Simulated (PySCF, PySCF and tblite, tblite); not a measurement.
# C5H10OS: a path driven as ring inversion, and NMR exchange

How fast is ring inversion in C5H10OS (`O=S1CCCCC1`), and when do the exchanging lines merge?

Computed with tblite 0.8.0 (tight binding) and PySCF 2.14.0 (DFT, with response routines of our own); each step states its level. Atoms count from 0 throughout.

## (1) The molecule as given

17 atoms, charge 0, multiplicity 1; geometry from: force field or distance geometry start.

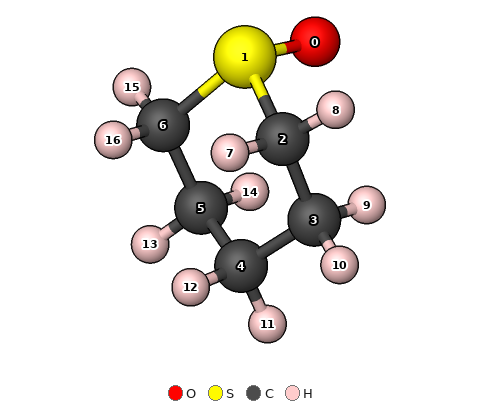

The starting geometry (oxygen red, sulfur yellow, carbon dark grey, hydrogen pink), atoms numbered.

## (2) GFN2-xTB relaxation, start minimum

The job: settings as JSON, then the geometry in Å.

```
{"job": {"xc": "GFN2-xTB", "basis": "xTB", "kind": "relax"}, "charge": 0, "multiplicity": 1}
O     -1.122700     1.630200    -1.602200
S     -1.000500     1.627200    -0.117400
C      0.768600     1.393000     0.306000
C      1.353400     0.175200    -0.376600
C      0.692100    -1.129900     0.102700
C     -0.813300    -1.146700    -0.183400
C     -1.538500     0.003300     0.498000
H      0.856100     1.340900     1.396400
H      1.291000     2.293700    -0.027900
H      1.266300     0.250400    -1.454200
H      2.421900     0.117900    -0.139000
H      1.159800    -1.978600    -0.415600
H      0.866500    -1.267500     1.178600
H     -1.217500    -2.096600     0.175800
H     -0.984800    -1.108000    -1.261500
H     -2.616800    -0.071400     0.321000
H     -1.388700    -0.021200     1.589400
```

Run with:

```console
> OMP_NUM_THREADS=1 python ens_run.py task.json out
```

One launch serves the whole session.

Log:

```text
step      E/eV     max force
  0    -628.81632    1.405
  1    -628.86161    0.722
  2    -628.87305    0.215
  3    -628.87787    0.163
  4    -628.88079    0.204
  5    -628.88380    0.198
  6    -628.88540    0.116
  7    -628.88683    0.108
  8    -628.88865    0.140
  9    -628.89114    0.207
 10    -628.89377    0.203
 11    -628.89617    0.120
 12    -628.89829    0.107
 13    -628.90013    0.103
 14    -628.90150    0.119
 15    -628.90239    0.079
 16    -628.90306    0.065
 17    -628.90365    0.060
 18    -628.90403    0.049
 19    -628.90421    0.026
 20    -628.90432    0.022
 21    -628.90442    0.023
 22    -628.90453    0.025
 23    -628.90461    0.020
 24    -628.90467    0.017
 25    -628.90472    0.016
 26    -628.90478    0.018
 27    -628.90483    0.013
 28    -628.90487    0.014
 29    -628.90491    0.013
 30    -628.90494    0.013
 31    -628.90496    0.008
 32    -628.90497    0.007
 33    -628.90498    0.008
 34    -628.90498    0.009
 35    -628.90499    0.009
 36    -628.90500    0.010
 37    -628.90501    0.010
 38    -628.90501    0.007
 39    -628.90502    0.007
 40    -628.90503    0.008
 41    -628.90504    0.011
 42    -628.90504    0.009
 43    -628.90505    0.007
 44    -628.90506    0.005
 45    -628.90506    0.005
 46    -628.90507    0.005
 47    -628.90507    0.005
 48    -628.90507    0.005
 49    -628.90507    0.003
```

Wall time 0.21 s (1 thread of Arm Neoverse V2, shared host).

Relaxing gained 0.089 eV and moved the atoms by 0.07 Å on average (rms).

## (3) Relaxed scan, ring torsion 2 driven

The job: settings as JSON, then the geometry in Å.

```
{"job": {"xc": "GFN2-xTB", "basis": "xTB", "coordinate": [["t", [2, 3, 4, 5], 1.0]], "kind": "drive"}, "charge": 0, "multiplicity": 1}
O     -1.043505     1.490243    -1.612096
S     -0.998071     1.625431    -0.154881
C      0.779073     1.386315     0.321401
C      1.343235     0.165561    -0.375886
C      0.690270    -1.122395     0.118598
C     -0.804748    -1.135592    -0.188765
C     -1.535327    -0.015779     0.523283
H      0.806537     1.304857     1.406144
H      1.299297     2.292363     0.012724
H      1.159525     0.275857    -1.447921
H      2.424025     0.119217    -0.220858
H      1.164802    -1.975814    -0.369347
H      0.846588    -1.225473     1.196364
H     -1.236074    -2.097845     0.098175
H     -0.954441    -1.004544    -1.263780
H     -2.609790    -0.075414     0.353672
H     -1.338392     0.005042     1.593263
```

Log:

```text
point  coordinate     E/eV
  0     49.600     -628.85514
  1     36.100     -628.73440
  2     22.200     -628.58536
  3      8.000     -628.45579
  4     -8.100     -628.63071
  5    -21.300     -628.70595
  6    -34.700     -628.72908
  7    -48.200     -628.71273
  8    -62.300     -628.66163
```

It took 1.8 s on 1 thread of Arm Neoverse V2, shared host.

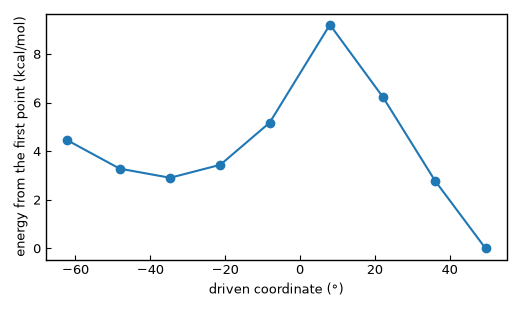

Energy along the scan.

## (4) Relaxed scan, ring torsion 4 driven

The job: settings as JSON, then the geometry in Å.

```
{"job": {"xc": "GFN2-xTB", "basis": "xTB", "coordinate": [["t", [4, 5, 6, 1], 1.0]], "kind": "drive"}, "charge": 0, "multiplicity": 1}
O     -1.792995     2.009848    -0.793198
S     -0.978199     1.645092     0.368045
C      0.726328     1.340678    -0.319496
C      1.382619     0.132648     0.316776
C      0.735296    -1.173429    -0.156993
C     -0.778549    -1.031202    -0.342040
C     -1.384137    -0.135684     0.717251
H      1.287498     2.251805    -0.114459
H      0.610788     1.232893    -1.396571
H      2.447019     0.118295     0.070629
H      1.306476     0.223689     1.402650
H      1.179303    -1.480622    -1.105602
H      0.946036    -1.957911     0.572557
H     -1.244424    -2.018985    -0.314898
H     -1.005993    -0.594736    -1.317762
H     -2.472126    -0.177374     0.704543
H     -1.024528    -0.367214     1.717462
```

Log:

```text
point  coordinate     E/eV
  0     61.200     -628.69160
  1     47.300     -628.60095
  2     33.000     -628.50105
  3     18.500     -628.42757
  4      3.700     -628.41614
  5    -11.100     -628.48109
  6    -25.500     -628.59999
  7    -39.600     -628.72809
  8    -53.300     -628.83206
  9    -66.700     -628.87454
```

It took 1.3 s on 1 thread of Arm Neoverse V2, shared host.

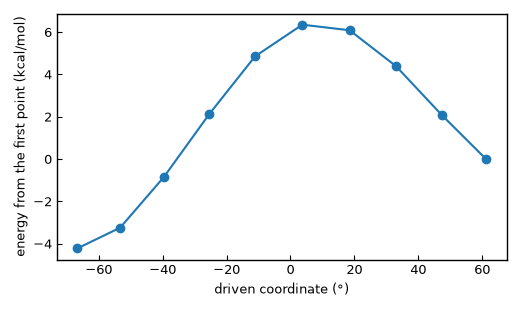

Energy along the scan.

## (5) Nudged elastic band, leg 1

The job: settings as JSON, then the geometry in Å.

```
{"job": {"xc": "GFN2-xTB", "basis": "xTB", "kind": "neb"}, "charge": 0, "multiplicity": 1}
O     -1.043505     1.490243    -1.612096
S     -0.998071     1.625431    -0.154881
C      0.779073     1.386315     0.321401
C      1.343235     0.165561    -0.375886
C      0.690270    -1.122395     0.118598
C     -0.804748    -1.135592    -0.188765
C     -1.535327    -0.015779     0.523283
H      0.806537     1.304857     1.406144
H      1.299297     2.292363     0.012724
H      1.159525     0.275857    -1.447921
H      2.424025     0.119217    -0.220858
H      1.164802    -1.975814    -0.369347
H      0.846588    -1.225473     1.196364
H     -1.236074    -2.097845     0.098175
H     -0.954441    -1.004544    -1.263780
H     -2.609790    -0.075414     0.353672
H     -1.338392     0.005042     1.593263
```

Log:

```text
image   E - E0 / eV
  0       0.0000
  1       0.1192
  2       0.3590
  3       0.4824
  4       0.3422
  5       0.2078
  6       0.1706
```

Wall time 3 s (1 thread of Arm Neoverse V2, shared host).

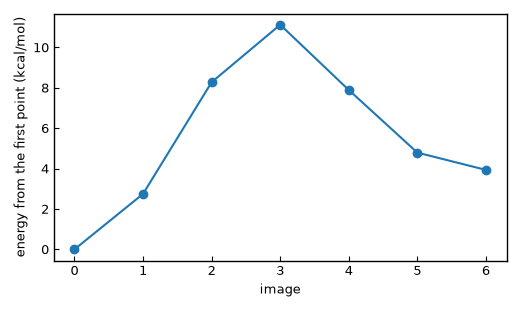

Energy along the band.

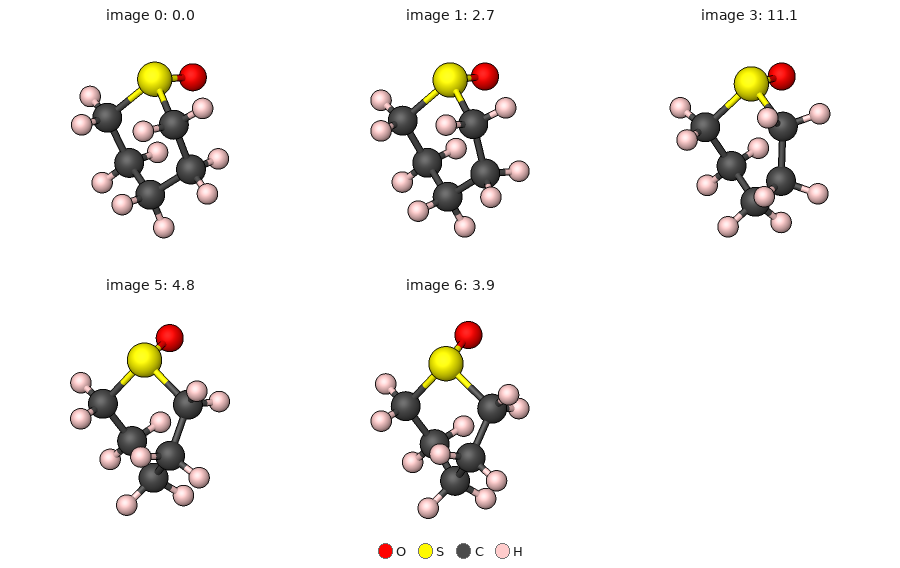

Images along the band, with energies in kcal/mol.

## (6) Saddle search, leg 1

The job: settings as JSON, then the geometry in Å.

```
{"job": {"xc": "GFN2-xTB", "basis": "xTB", "kind": "saddle"}, "charge": 0, "multiplicity": 1}
O     -1.497962     1.438481    -1.494430
S     -1.125259     1.598338    -0.088614
C      0.725765     1.469342     0.015721
C      1.445771     0.111981     0.043122
C      0.644044    -1.203471    -0.116246
C     -0.869206    -1.074458    -0.260552
C     -1.440951    -0.048215     0.689256
H      0.944783     2.025571     0.926994
H      1.061158     2.066317    -0.831227
H      2.205715     0.134570    -0.739204
H      1.982959     0.052704     0.991758
H      1.018753    -1.741559    -0.988164
H      0.848902    -1.830079     0.755135
H     -1.323177    -2.053564    -0.092894
H     -1.132194    -0.756924    -1.274416
H     -2.520194    -0.143540     0.795402
H     -0.968905    -0.045493     1.668361
```

Log:

```text
step      E/eV     max force
  0    -628.42268   0.0430
  1    -628.43035   0.0764
  2    -628.43651   0.1418
  3    -628.43341   0.0222
  4    -628.43703   0.0455
  5    -628.43493   0.0130
  6    -628.43695   0.0186
  7    -628.43883   0.0238
  8    -628.44060   0.0234
  9    -628.44285   0.0324
 10    -628.44486   0.0373
 11    -628.44670   0.0220
 12    -628.44884   0.0589
 13    -628.44763   0.0125
 14    -628.44884   0.0229
 15    -628.44997   0.0260
 16    -628.45104   0.0158
 17    -628.45243   0.0421
 18    -628.45162   0.0094
 19    -628.45241   0.0168
 20    -628.45319   0.0187
 21    -628.45399   0.0128
 22    -628.45511   0.0294
 23    -628.45630   0.0335
 24    -628.45758   0.0345
 25    -628.45898   0.0345
 26    -628.46115   0.0357
 27    -628.46356   0.0637
 28    -628.46632   0.0610
 29    -628.47053   0.0937
 30    -628.47529   0.0925
 31    -628.48233   0.0929
 32    -628.48881   0.1701
 33    -628.48539   0.0220
 34    -628.48930   0.0517
 35    -628.48699   0.0146
 36    -628.48920   0.0191
 37    -628.49136   0.0250
 38    -628.49346   0.0228
 39    -628.49624   0.0300
 40    -628.49880   0.0331
 41    -628.50113   0.0181
 42    -628.50377   0.0470
 43    -628.50230   0.0104
 44    -628.50375   0.0175
 45    -628.50500   0.0182
 46    -628.50603   0.0095
 47    -628.50706   0.0250
 48    -628.50767   0.0270
 49    -628.50788   0.0140
 50    -628.50790   0.0024
lowest wavenumbers (cm-1): -136.9 68.0 257.8 293.6 325.9 369.4
```

It took 8 s on 1 thread of Arm Neoverse V2, shared host.

Point group C1; 1 imaginary mode, 137i cm⁻¹, carried by C2, H8, H7, O0. It was not shown to link both ends.

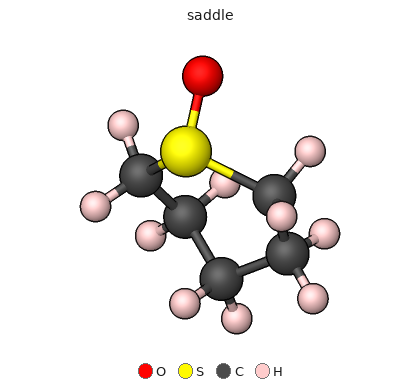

The saddle point.

## (7) Saddle search, leg 1

The job: settings as JSON, then the geometry in Å.

```
{"job": {"xc": "GFN2-xTB", "basis": "xTB", "kind": "saddle"}, "charge": 0, "multiplicity": 1}
O     -1.259859     1.234651    -1.701423
S     -1.094180     1.568648    -0.287174
C      0.696497     1.470075     0.148638
C      1.441325     0.151262    -0.068588
C      0.651805    -1.179403    -0.136100
C     -0.877817    -1.111682    -0.167132
C     -1.461987     0.011984     0.651644
H      0.678867     1.746831     1.204100
H      1.187354     2.272931    -0.398800
H      1.975680     0.249200    -1.017247
H      2.201861     0.070816     0.709660
H      0.986137    -1.738059    -1.009727
H      0.933925    -1.768445     0.743125
H     -1.279693    -2.074776     0.153423
H     -1.208739    -0.942023    -1.197695
H     -2.544383    -0.073560     0.731170
H     -1.026794     0.111550     1.642126
```

Log:

```text
step      E/eV     max force
  0    -628.45579   0.6348
  1    -628.44273   0.1697
  2    -628.42080   0.2050
  3    -628.40794   0.2306
  4    -628.40565   0.2488
  5    -628.41452   0.2796
  6    -628.42513   0.0854
  7    -628.43202   0.1371
  8    -628.43861   0.1542
  9    -628.44381   0.1543
 10    -628.44636   0.1355
 11    -628.45122   0.0924
 12    -628.45334   0.2056
 13    -628.45248   0.0302
 14    -628.45407   0.0563
 15    -628.45575   0.0649
 16    -628.45770   0.0370
 17    -628.46052   0.1142
 18    -628.45887   0.0170
 19    -628.46062   0.0402
 20    -628.45956   0.0095
 21    -628.46057   0.0141
 22    -628.46164   0.0198
 23    -628.46278   0.0200
 24    -628.46398   0.0200
 25    -628.46524   0.0210
 26    -628.46657   0.0167
 27    -628.46853   0.0293
 28    -628.47061   0.0315
 29    -628.47280   0.0302
 30    -628.47600   0.0434
 31    -628.47937   0.0301
 32    -628.48407   0.0756
 33    -628.48129   0.0185
 34    -628.48399   0.0304
 35    -628.48669   0.0326
 36    -628.48936   0.0210
 37    -628.49293   0.0444
 38    -628.49083   0.0154
 39    -628.49283   0.0210
 40    -628.49476   0.0219
 41    -628.49660   0.0158
 42    -628.49900   0.0274
 43    -628.50116   0.0289
 44    -628.50306   0.0245
 45    -628.50517   0.0376
 46    -628.50674   0.0212
 47    -628.50756   0.0678
 48    -628.50733   0.0070
 49    -628.50777   0.0199
 50    -628.50789   0.0100
 51    -628.50791   0.0000
lowest wavenumbers (cm-1): -137.2 67.2 257.9 293.6 325.8 369.2
```

It took 8.4 s on 1 thread of Arm Neoverse V2, shared host.

Point group C1; 1 imaginary mode, 137i cm⁻¹, carried by C2, H8, H7, O0. It was not shown to link both ends.

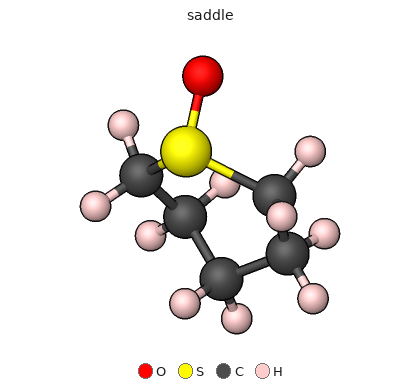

The saddle point.

## (8) Nudged elastic band, leg 2

The job: settings as JSON, then the geometry in Å.

```
{"job": {"xc": "GFN2-xTB", "basis": "xTB", "kind": "neb"}, "charge": 0, "multiplicity": 1}
O     -1.792416     2.006332    -0.806679
S     -0.978079     1.647671     0.356793
C      0.726678     1.340328    -0.328572
C      1.383246     0.136873     0.315975
C      0.737592    -1.172440    -0.151142
C     -0.775993    -1.032098    -0.339630
C     -1.383143    -0.131687     0.714697
H      1.287379     2.253076    -0.129707
H      0.611116     1.225091    -1.404856
H      2.448007     0.121943     0.071564
H      1.305333     0.234301     1.401192
H      1.183572    -1.485190    -1.097003
H      0.946828    -1.952180     0.583865
H     -1.241351    -2.020047    -0.308268
H     -1.002228    -0.600563    -1.317867
H     -2.471089    -0.174265     0.701778
H     -1.023962    -0.357760     1.716367
```

Log:

```text
image   E - E0 / eV
  0       0.0000
  1       0.0072
  2       0.0274
  3       0.1736
  4       0.3220
  5       0.0825
  6      -0.1410
```

It took 3.9 s on 1 thread of Arm Neoverse V2, shared host.

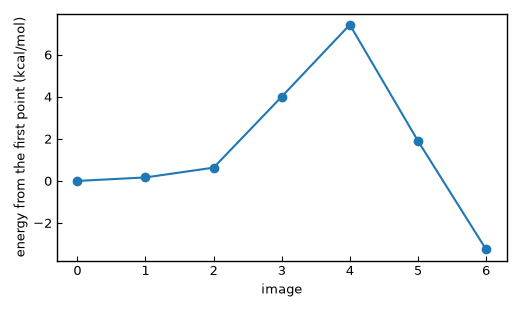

Energy along the band.

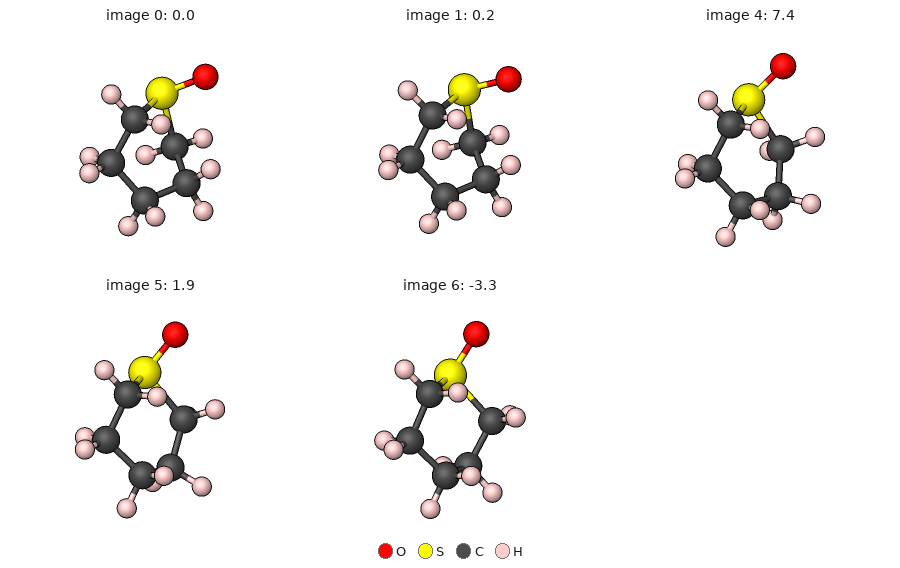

Images along the band, with energies in kcal/mol.

## (9) Saddle search, leg 2

The job: settings as JSON, then the geometry in Å.

```
{"job": {"xc": "GFN2-xTB", "basis": "xTB", "kind": "saddle"}, "charge": 0, "multiplicity": 1}
O     -1.639257     2.505306    -0.194880
S     -0.788109     1.644342     0.628926
C      0.764539     1.356987    -0.320598
C      1.420615     0.136999     0.291227
C      0.804552    -1.130265    -0.285854
C     -0.719217    -1.268015    -0.084004
C     -1.518266    -0.068152     0.446431
H      1.363404     2.259125    -0.201673
H      0.517130     1.226265    -1.372216
H      2.492953     0.132020     0.083335
H      1.292047     0.169125     1.376250
H      1.026012    -1.145806    -1.355467
H      1.298596    -1.998014     0.153983
H     -0.897835    -2.097956     0.602162
H     -1.153490    -1.560805    -1.041204
H     -2.388283     0.116757    -0.181463
H     -1.875391    -0.277913     1.455045
```

Log:

```text
step      E/eV     max force
  0    -628.41247   0.0364
  1    -628.41447   0.0938
  2    -628.41330   0.0260
  3    -628.41451   0.0500
  4    -628.41598   0.0572
  5    -628.41773   0.0652
  6    -628.41990   0.0351
  7    -628.42331   0.0997
  8    -628.42130   0.0149
  9    -628.42339   0.0357
 10    -628.42214   0.0162
 11    -628.42301   0.0120
 12    -628.42428   0.0157
 13    -628.42565   0.0173
 14    -628.42714   0.0178
 15    -628.42872   0.0175
 16    -628.43039   0.0164
 17    -628.43288   0.0263
 18    -628.43555   0.0284
 19    -628.43838   0.0272
 20    -628.44260   0.0399
 21    -628.44714   0.0274
 22    -628.45378   0.0712
 23    -628.44980   0.0225
 24    -628.45361   0.0293
 25    -628.45754   0.0302
 26    -628.46157   0.0229
 27    -628.46725   0.0432
 28    -628.47299   0.0433
 29    -628.47865   0.0357
 30    -628.48617   0.0534
 31    -628.49339   0.0344
 32    -628.50121   0.1023
 33    -628.49696   0.0177
 34    -628.50141   0.0332
 35    -628.50533   0.0344
 36    -628.50869   0.0184
 37    -628.51212   0.0497
 38    -628.51029   0.0107
 39    -628.51218   0.0180
 40    -628.51371   0.0200
 41    -628.51493   0.0110
 42    -628.51604   0.0314
 43    -628.51548   0.0052
 44    -628.51607   0.0111
 45    -628.51652   0.0123
 46    -628.51685   0.0062
 47    -628.51708   0.0197
 48    -628.51718   0.0110
 49    -628.51722   0.0047
 50    -628.51724   0.0033
lowest wavenumbers (cm-1): -103.3 34.5 258.4 302.0 326.7 385.8
```

Wall time 7.9 s (1 thread of Arm Neoverse V2, shared host).

Point group C1; 1 imaginary mode, 103i cm⁻¹, carried by O0, C6, H15, H16. It was not shown to link both ends.

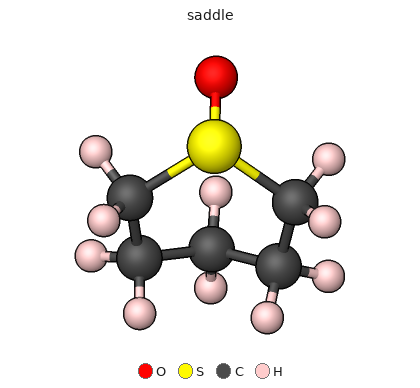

The saddle point.

## (10) Saddle search, leg 2

The job: settings as JSON, then the geometry in Å.

```
{"job": {"xc": "GFN2-xTB", "basis": "xTB", "kind": "saddle"}, "charge": 0, "multiplicity": 1}
O     -1.630132     2.529356    -0.084488
S     -0.765219     1.626205     0.675582
C      0.759546     1.355925    -0.319836
C      1.427942     0.135219     0.277190
C      0.804758    -1.132636    -0.290500
C     -0.716314    -1.274377    -0.070915
C     -1.523601    -0.062893     0.420566
H      1.359386     2.257971    -0.209319
H      0.490377     1.228988    -1.366171
H      2.497301     0.131532     0.054325
H      1.313748     0.165922     1.363805
H      1.013864    -1.148777    -1.362852
H      1.303507    -2.000267     0.144159
H     -0.873646    -2.077409     0.652223
H     -1.159207    -1.614290    -1.008191
H     -2.337690     0.159261    -0.268674
H     -1.964620    -0.279728     1.393095
```

Log:

```text
step      E/eV     max force
  0    -628.41614   0.1705
  1    -628.41282   0.0876
  2    -628.41362   0.2155
  3    -628.41329   0.0388
  4    -628.41448   0.0570
  5    -628.41597   0.0577
  6    -628.41779   0.0343
  7    -628.42063   0.0999
  8    -628.41895   0.0143
  9    -628.42072   0.0349
 10    -628.41966   0.0142
 11    -628.42068   0.0107
 12    -628.42224   0.0239
 13    -628.42398   0.0276
 14    -628.42592   0.0275
 15    -628.42805   0.0272
 16    -628.43134   0.0284
 17    -628.43494   0.0492
 18    -628.43892   0.0461
 19    -628.44490   0.0689
 20    -628.45144   0.0662
 21    -628.46130   0.0711
 22    -628.47108   0.1292
 23    -628.46550   0.0230
 24    -628.47121   0.0420
 25    -628.47691   0.0412
 26    -628.48465   0.0365
 27    -628.49376   0.1056
 28    -628.48868   0.0208
 29    -628.49390   0.0374
 30    -628.49871   0.0375
 31    -628.50303   0.0217
 32    -628.50785   0.0546
 33    -628.50518   0.0135
 34    -628.50785   0.0203
 35    -628.51015   0.0211
 36    -628.51209   0.0122
 37    -628.51411   0.0317
 38    -628.51301   0.0079
 39    -628.51411   0.0120
 40    -628.51500   0.0130
 41    -628.51572   0.0070
 42    -628.51641   0.0199
 43    -628.51685   0.0234
 44    -628.51709   0.0205
 45    -628.51718   0.0073
 46    -628.51723   0.0055
 47    -628.51724   0.0024
lowest wavenumbers (cm-1): -103.2 32.9 258.3 302.0 326.7 385.9
```

It took 8.4 s on 1 thread of Arm Neoverse V2, shared host.

Point group C1; 1 imaginary mode, 103i cm⁻¹, carried by O0, C6, H15, H16. It was not shown to link both ends.

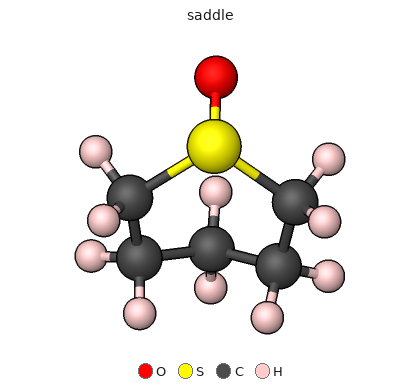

The saddle point.

[end of part 1 of 2]
